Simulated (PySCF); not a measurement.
**Si₂H₆: NMR shielding calculation**

System: Si₂H₆ (disilane), SMILES [SiH3][SiH3].
Method: GIAO PBE0/pcSseg-0 NMR shielding, non-relativistic, gas phase (PySCF 2.14.0).

The geometry comes from this level: GFN2-xTB. It belongs to a series of runs on one base structure; here: PBE0/pcSseg-0; aux def2-qzvpp-jkfit. Figures and captions count atoms from 1; the log counts them from 0 in places.

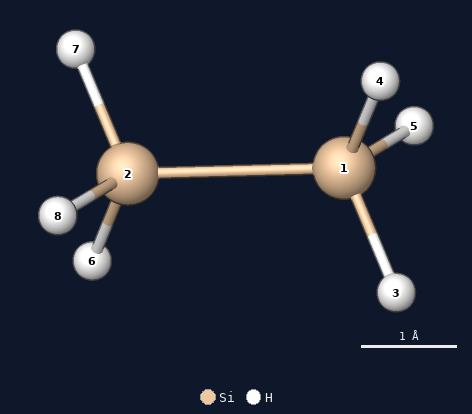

The structure as given in the input (ball-and-stick view, seen at a tilt; atoms are numbered from 1 in the order of the input). Bond lengths as drawn: H–Si 1.47 Å and Si–Si 2.31 Å.

Input
```
{"job": {"kind": "nmr", "xc": "PBE0", "basis": "pcSseg-0", "pop": false, "scf": {"aux": "def2-qzvpp-jkfit"}}, "charge": 0, "multiplicity": 1}
Si    -1.144856     0.116933    -0.020997
Si     1.148489    -0.113190     0.014205
H     -1.785167    -0.786450    -0.981419
H     -1.569402     1.471945    -0.384039
H     -1.757048    -0.166416     1.280174
H      1.565932    -1.471671     0.374219
H      1.789520     0.785068     0.979643
H      1.761590     0.173192    -1.286350
```

The first line tells a small driver script what to run in PySCF; the rest is the geometry in Å.

Hardware: 1 CPU thread, shared host.

Launch command:
```bash
OMP_NUM_THREADS=1 python <driver script> task.json out
```

Output
```
final grid: 56088 points
cycle   1  E = -581.6009326274  dE = -2.716e-01  |g| = 1.188e-01  |ddm| = 2.349e+00
cycle   2  E = -581.6033787975  dE = -2.446e-03  |g| = 7.275e-02  |ddm| = 2.287e-01
cycle   3  E = -581.6050935500  dE = -1.715e-03  |g| = 5.331e-03  |ddm| = 1.177e-01
cycle   4  E = -581.6051041657  dE = -1.062e-05  |g| = 3.005e-04  |ddm| = 9.135e-03
cycle   5  E = -581.6051042064  dE = -4.067e-08  |g| = 1.562e-05  |ddm| = 7.114e-04
cycle   6  E = -581.6051042065  dE = -1.073e-10  |g| = 3.489e-06  |ddm| = 4.246e-05
converged SCF energy = -581.6051042065

GIAO shielding tensors (ppm)
atom      isotropic    diamagn.    paramagn.     s11        s22        s33       span
  0 Si     526.930     881.078    -354.147    522.675    522.800    535.316     12.640
  1 Si     526.842     881.066    -354.224    522.526    522.927    535.075     12.549
  2 H       30.334      29.676       0.658     26.901     27.742     36.359      9.459
  3 H       30.337      29.680       0.657     26.905     27.742     36.363      9.458
  4 H       30.335      29.683       0.652     26.901     27.743     36.361      9.459
  5 H       30.326      29.676       0.650     26.888     27.742     36.347      9.459
  6 H       30.325      29.666       0.659     26.898     27.734     36.343      9.445
  7 H       30.327      29.672       0.655     26.899     27.738     36.345      9.446
```

Key numbers

```json
{"quantity": "outcome", "value": "converged"}
{"quantity": "total energy", "value": "−581.605104 hartree"}
{"quantity": "HOMO", "value": "−9.22 eV"}
{"quantity": "LUMO", "value": "0.52 eV"}
{"quantity": "dipole moment", "value": "0.01 D"}
{"quantity": "isotropic shielding, Si", "value": "526.8 to 526.9 ppm"}
{"quantity": "isotropic shielding, H", "value": "30.3 ppm"}
{"quantity": "wall time", "value": "0.94 s"}
{"quantity": "peak memory", "value": "0.41 GiB"}
```

Notes

Settings chosen away from the usual ones: PBE0/pcSseg-0; aux def2-qzvpp-jkfit.

Hardware used: one thread of Arm Neoverse V1. The machine was shared with other jobs.
